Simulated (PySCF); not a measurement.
# C₇H₁₀: a tour of settings

Aim: see how C₇H₁₀ (`C=C[C@@H]1CC=C1C`) answers to the choice of functional, basis, grid and SCF options.

Programs: PySCF 2.14.0, with density-fitted response routines of our own. Each step states its level of theory. These are calculated values for one molecule, in the gas phase or a continuum, unless marked as measured. Atoms are numbered from 0 throughout.

### 1 The molecule as given

17 atoms, charge 0, multiplicity 1; geometry from: GFN2-xTB.

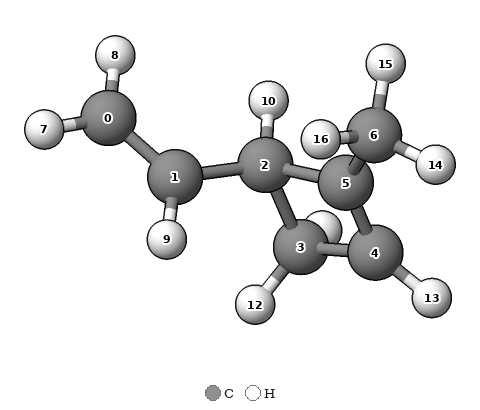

The starting geometry (carbon grey, hydrogen white), atoms numbered.

### 2 Excited states and response: PBE0/pcSseg-0

The job: settings as JSON, then the geometry in Å.

```
{"job": {"kind": "uv", "xc": "PBE0", "basis": "pcSseg-0", "nstates": 12, "ntriplets": 0, "tda": false, "grid": 1}, "charge": 0, "multiplicity": 1}
C      2.292515     1.042845    -0.744777
C      1.198037     0.308984    -0.833344
C      0.482376    -0.283062     0.327997
C      0.110031    -1.792740     0.193681
C     -1.321663    -1.336920     0.239717
C     -1.019641    -0.045725     0.355900
C     -1.772003     1.225943     0.458526
H      2.774596     1.457518    -1.613938
H      2.754412     1.257576     0.205414
H      0.750495     0.107412    -1.798476
H      0.992907    -0.039002     1.262110
H      0.435245    -2.413346     1.027709
H      0.426623    -2.252797    -0.741416
H     -2.241735    -1.891585     0.198295
H     -2.843488     1.038431     0.463481
H     -1.498249     1.753751     1.372235
H     -1.527457     1.874747    -0.383025
```

Level: TDDFT PBE0/pcSseg-0, vertical, gas phase, core orbitals frozen in the response.

The run is started by

```
> OMP_NUM_THREADS=1 python probes_run.py task.json out
```

This one command runs all jobs of the session in turn.

Standard output:

```text
final grid: 60984 points
cycle   1  E = -271.7223741766  dE =  8.932e-01  |g| = 2.804e-01  |ddm| = 4.279e+00
cycle   2  E = -271.7295353566  dE = -7.161e-03  |g| = 2.448e-01  |ddm| = 6.669e-01
cycle   3  E = -271.7453146447  dE = -1.578e-02  |g| = 1.683e-02  |ddm| = 3.308e-01
cycle   4  E = -271.7452960378  dE =  1.861e-05  |g| = 1.920e-02  |ddm| = 4.137e-02
cycle   5  E = -271.7453908757  dE = -9.484e-05  |g| = 2.463e-03  |ddm| = 2.619e-02
cycle   6  E = -271.7453923740  dE = -1.498e-06  |g| = 7.430e-04  |ddm| = 4.102e-03
cycle   7  E = -271.7453925059  dE = -1.319e-07  |g| = 1.901e-04  |ddm| = 1.110e-03
cycle   8  E = -271.7453925142  dE = -8.303e-09  |g| = 6.984e-05  |ddm| = 3.041e-04
cycle   9  E = -271.7453925156  dE = -1.308e-09  |g| = 1.081e-05  |ddm| = 1.069e-04
cycle  10  E = -271.7453925156  dE = -2.706e-11  |g| = 3.536e-06  |ddm| = 2.035e-05
converged SCF energy = -271.7453925156

Static polarisability (au): isotropic 66.558, principal 50.420 62.606 86.647

Singlet excitations
state   eV       nm        f      main configurations
  1   6.5188    190.2   0.04743   H->L 0.78, H->L+1 0.13
  2   6.9350    178.8   0.03829   H-1->L 0.44, H-1->L+1 0.30, H->L+1 0.20
  3   7.6470    162.1   0.23903   H->L+1 0.58, H-1->L+1 0.13, H->L 0.10
  4   7.8838    157.3   0.27057   H-2->L 0.35, H-1->L+1 0.32, H-1->L 0.22
  5   7.9770    155.4   0.21722   H-2->L 0.41, H-2->L+1 0.20, H-1->L 0.15
  6   8.3692    148.1   0.02166   H-3->L 0.43, H-2->L+1 0.38
  7   8.5561    144.9   0.05069   H-2->L+1 0.34, H-3->L 0.31, H-4->L 0.11
  8   8.6489    143.4   0.02037   H->L+2 0.87
  9   8.6862    142.7   0.01423   H-4->L 0.43, H-4->L+1 0.30
 10   8.8294    140.4   0.01261   H->L+3 0.70, H-1->L+3 0.21
 11   9.0538    136.9   0.01055   H-1->L+2 0.44, H->L+4 0.40
 12   9.1396    135.7   0.02249   H-1->L+2 0.30, H-1->L+3 0.30, H->L+4 0.17
```

It took 9.4 s on 1 thread of Intel Xeon Platinum 8375C at 2.90GHz, shared host; peak memory 0.45 GiB.

The orbitals next to the gap, with their largest atomic shares:

| orbital | eV | atoms |
| --- | --- | --- |
| HOMO−3 | -9.71 | C1 19 %, C2 17 %, H9 12 % |
| HOMO−2 | -9.05 | C2 22 %, C3 17 %, C4 16 % |
| HOMO−1 | -7.47 | C0 39 %, C1 30 %, C5 10 % |
| HOMO | -7.00 | C4 37 %, C5 31 %, C0 8 % |
| LUMO | 0.48 | C0 32 %, C1 29 %, C4 16 % |
| LUMO+1 | 0.95 | C5 30 %, C4 28 %, C1 15 % |
| LUMO+2 | 2.84 | C6 18 %, H10 14 %, H15 12 % |

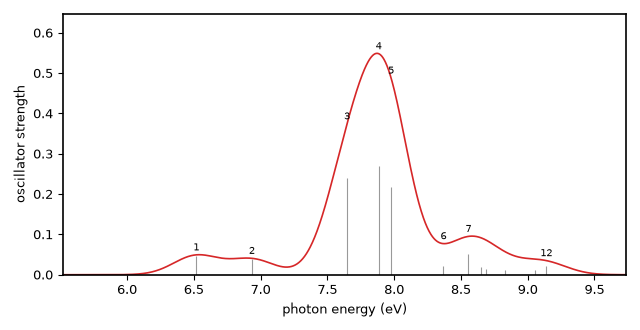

Absorption spectrum from the 12 singlet states computed; above the last one it falls off for lack of states. Lines are broadened to a width of 0.40 eV (Gaussian).

Ground-state properties from the same run:

| property | computed |
| --- | --- |
| dipole moment (D) | 0.39 |
| polarisability (Å³) | 9.86 |
| HOMO–LUMO gap (eV) | 7.48 |
| −ε(HOMO) (eV) | 7.00 |

### 3 Shielding tensors: HSE06/6-31G

Settings changed since step 2:

```diff
@@ -1,2 +1,2 @@
-{"job": {"kind": "uv", "xc": "PBE0", "basis": "pcSseg-0", "nstates": 12, "ntriplets": 0, "tda": false, "grid": 1}, "charge": 0, "multiplicity": 1}
+{"job": {"kind": "nmr", "xc": "HSE06", "basis": "6-31G", "pop": false}, "charge": 0, "multiplicity": 1}
 C      2.292515     1.042845    -0.744777
```

Level: GIAO HSE06/6-31G NMR shielding, non-relativistic, gas phase.

Standard output:

```text
coarse grid: 13808 points
cycle   1  E = -272.3156724359  dE =  9.605e-01  |g| = 4.155e-01  |ddm| = 3.799e+00
cycle   2  E = -272.3171696661  dE = -1.497e-03  |g| = 4.144e-01  |ddm| = 1.034e+00
cycle   3  E = -272.3669271805  dE = -4.976e-02  |g| = 1.755e-02  |ddm| = 5.967e-01
cycle   4  E = -272.3669409610  dE = -1.378e-05  |g| = 1.649e-02  |ddm| = 5.416e-02
cycle   5  E = -272.3670142052  dE = -7.324e-05  |g| = 3.797e-03  |ddm| = 2.366e-02
cycle   6  E = -272.3670179385  dE = -3.733e-06  |g| = 9.750e-04  |ddm| = 4.385e-03
final grid: 132176 points
cycle   7  E = -272.3068240933  dE = -2.948e-05  |g| = 5.915e-03  |ddm| = 3.708e-02
cycle   8  E = -272.3068225060  dE =  1.587e-06  |g| = 6.370e-03  |ddm| = 1.546e-02
cycle   9  E = -272.3068339962  dE = -1.149e-05  |g| = 6.065e-04  |ddm| = 8.290e-03
cycle  10  E = -272.3068341154  dE = -1.191e-07  |g| = 1.628e-04  |ddm| = 7.034e-04
cycle  11  E = -272.3068340947  dE =  2.066e-08  |g| = 6.498e-05  |ddm| = 2.879e-04
cycle  12  E = -272.3068340959  dE = -1.137e-09  |g| = 1.327e-05  |ddm| = 8.649e-05
cycle  13  E = -272.3068340959  dE = -3.195e-11  |g| = 7.688e-06  |ddm| = 2.074e-05
converged SCF energy = -272.3068340959

GIAO shielding tensors (ppm)
atom      isotropic    diamagn.    paramagn.     s11        s22        s33       span
  0 C       87.327     257.464    -170.136    -14.193    102.150    174.025    188.218
  1 C       61.930     253.834    -191.904    -46.552     70.576    161.766    208.317
  2 C      149.739     247.322     -97.582    136.111    151.032    162.075     25.964
  3 C      166.372     255.267     -88.895    151.531    167.405    180.181     28.650
  4 C       74.981     260.826    -185.844    -14.859     80.826    158.977    173.836
  5 C       53.093     252.609    -199.516    -43.619     50.842    152.056    195.675
  6 C      183.169     248.452     -65.283    169.697    178.935    200.873     31.175
  7 H       27.663      29.992      -2.328     24.529     27.041     31.420      6.890
  8 H       27.446      32.403      -4.958     24.175     26.984     31.179      7.004
  9 H       26.663      31.478      -4.815     24.095     26.575     29.318      5.223
 10 H       29.727      33.197      -3.470     26.927     29.388     32.867      5.940
 11 H       30.246      31.685      -1.439     26.893     28.273     35.573      8.680
 12 H       30.769      31.883      -1.114     27.305     29.521     35.482      8.177
 13 H       26.817      31.079      -4.262     25.328     26.203     28.920      3.593
 14 H       31.160      29.508       1.652     27.472     29.365     36.643      9.171
 15 H       31.235      29.812       1.423     27.087     29.646     36.972      9.885
 16 H       31.113      29.824       1.288     26.632     30.476     36.231      9.599
```

Wall time 19 s (1 thread of Intel Xeon Platinum 8375C at 2.90GHz, shared host); peak memory 0.54 GiB.

Shifts follow as δ = σ(reference) − σ, with reference shieldings (ppm) from runs at the same level and on the same kind of geometry: 1H TMS 33.06, 13C TMS 201.1. The references are single molecules in the gas phase. Atoms listed in one row are averaged.

| atoms | environment | σ (ppm) | δ (ppm) |
| --- | --- | --- | --- |
| C5 | fully substituted alkene carbon | 53.1 | 148.0 |
| C1 | alkene CH | 61.9 | 139.2 |
| C4 | alkene CH | 75.0 | 126.1 |
| C0 | terminal =CH2 carbon | 87.3 | 113.8 |
| C2 | allylic sp3 CH | 149.7 | 51.3 |
| C3 | allylic sp3 CH2 | 166.4 | 34.7 |
| C6 | allylic methyl carbon | 183.2 | 17.9 |
| H9 | hydrogen on an alkene CH | 26.66 | 6.40 |
| H13 | hydrogen on an alkene CH | 26.82 | 6.25 |
| H8 | hydrogen on a terminal =CH2 carbon | 27.45 | 5.62 |
| H7 | hydrogen on a terminal =CH2 carbon | 27.66 | 5.40 |
| H10 | hydrogen on an allylic sp3 CH | 29.73 | 3.34 |
| H11 | hydrogen on an allylic sp3 CH2 | 30.25 | 2.82 |
| H12 | hydrogen on an allylic sp3 CH2 | 30.77 | 2.30 |
| H14, H15, H16 | hydrogen on an allylic methyl carbon | 31.17 | 1.90 |

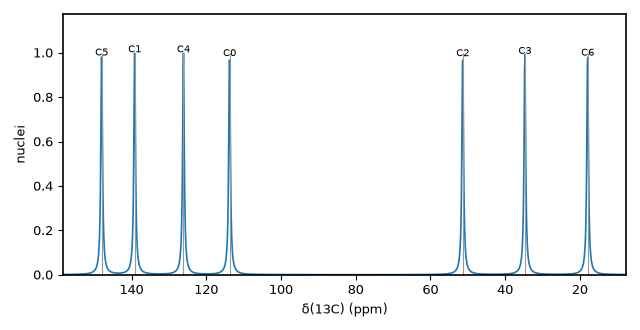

13C lines at the computed shifts, without couplings. Lines are broadened to a width of 0.52 ppm (Lorentzian).

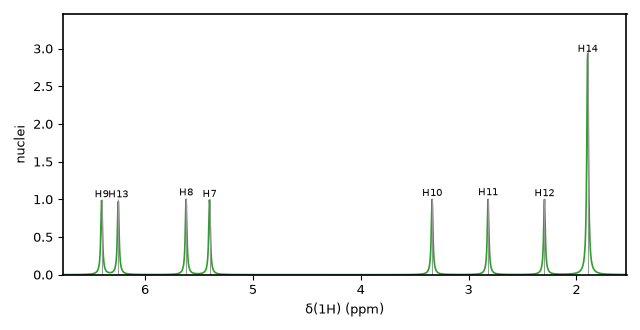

1H lines at the computed shifts, without couplings. Lines are broadened to a width of 0.02 ppm (Lorentzian).

Ring of atoms C2, C3, C4, C5: NICS(0) 2.3, NICS(1) -2.0, NICS(1)zz 1.6 ppm (means of both faces).

### 4 Excited states and response: PBE0/def2-SVPD

Settings changed since step 3:

```diff
@@ -1,2 +1,2 @@
-{"job": {"kind": "nmr", "xc": "HSE06", "basis": "6-31G", "pop": false}, "charge": 0, "multiplicity": 1}
+{"job": {"kind": "uv", "xc": "PBE0", "basis": "def2-SVPD", "nstates": 12, "ntriplets": 2, "tda": false, "grid": 4}, "charge": 0, "multiplicity": 1}
 C      2.292515     1.042845    -0.744777
```

With the program's defaults for keys left out, this is: TDDFT PBE0/def2-SVPD, vertical, gas phase, core orbitals frozen in the response.

Standard output:

```text
coarse grid: 13808 points
cycle   1  E = -272.0847925333  dE =  8.834e-01  |g| = 3.914e-01  |ddm| = 7.902e+00
cycle   2  E = -272.0871307876  dE = -2.338e-03  |g| = 3.920e-01  |ddm| = 2.052e+00
cycle   3  E = -272.1297007237  dE = -4.257e-02  |g| = 3.369e-02  |ddm| = 9.457e-01
cycle   4  E = -272.1297560542  dE = -5.533e-05  |g| = 3.047e-02  |ddm| = 1.852e-01
cycle   5  E = -272.1299856837  dE = -2.296e-04  |g| = 6.373e-03  |ddm| = 7.130e-02
cycle   6  E = -272.1299950606  dE = -9.377e-06  |g| = 1.982e-03  |ddm| = 1.658e-02
final grid: 357336 points
cycle   7  E = -272.1734530637  dE = -4.260e-05  |g| = 8.235e-03  |ddm| = 2.175e-01
cycle   8  E = -272.1734486522  dE =  4.412e-06  |g| = 9.264e-03  |ddm| = 4.542e-02
cycle   9  E = -272.1734715768  dE = -2.292e-05  |g| = 9.647e-04  |ddm| = 2.396e-02
cycle  10  E = -272.1734718036  dE = -2.268e-07  |g| = 2.469e-04  |ddm| = 2.627e-03
cycle  11  E = -272.1734718170  dE = -1.340e-08  |g| = 1.081e-04  |ddm| = 8.035e-04
cycle  12  E = -272.1734718198  dE = -2.787e-09  |g| = 2.120e-05  |ddm| = 2.637e-04
cycle  13  E = -272.1734718199  dE = -8.606e-11  |g| = 1.103e-05  |ddm| = 6.786e-05
converged SCF energy = -272.1734718199

Static polarisability (au): isotropic 82.320, principal 64.282 81.497 101.179

Singlet excitations
state   eV       nm        f      main configurations
  1   6.1541    201.5   0.05482   H->L 0.86
  2   6.6469    186.5   0.06169   H-1->L 0.36, H-1->L+1 0.29, H->L+1 0.29
  3   6.7127    184.7   0.00278   H->L+2 0.84
  4   7.0983    174.7   0.07230   H->L+1 0.48, H-1->L 0.17
  5   7.1869    172.5   0.11938   H-1->L+2 0.47, H->L+3 0.16, H-1->L+1 0.15
  6   7.2782    170.4   0.00962   H->L+4 0.51, H->L+3 0.41
  7   7.3238    169.3   0.35172   H-1->L+1 0.41, H-1->L 0.25, H-1->L+2 0.11
  8   7.4628    166.1   0.07093   H->L+5 0.27, H->L+4 0.24, H->L+3 0.19
  9   7.4950    165.4   0.01245   H->L+5 0.45, H-1->L+2 0.20, H->L+4 0.11
 10   7.5362    164.5   0.04532   H-2->L 0.61, H-2->L+1 0.17
 11   7.7091    160.8   0.02042   H-1->L+3 0.54, H-1->L+5 0.23
 12   7.7754    159.5   0.02146   H-1->L+4 0.37, H-1->L+5 0.30, H-1->L+3 0.16

Triplet excitations (Tamm-Dancoff, eV): 4.3471 4.4120
```

It took 63 s on 1 thread of Intel Xeon Platinum 8375C at 2.90GHz, shared host; peak memory 0.88 GiB.

Key values: HOMO -6.90 eV, LUMO 0.24 eV; lowest singlet 6.15 eV.

(Continued in part 2 of 2.)
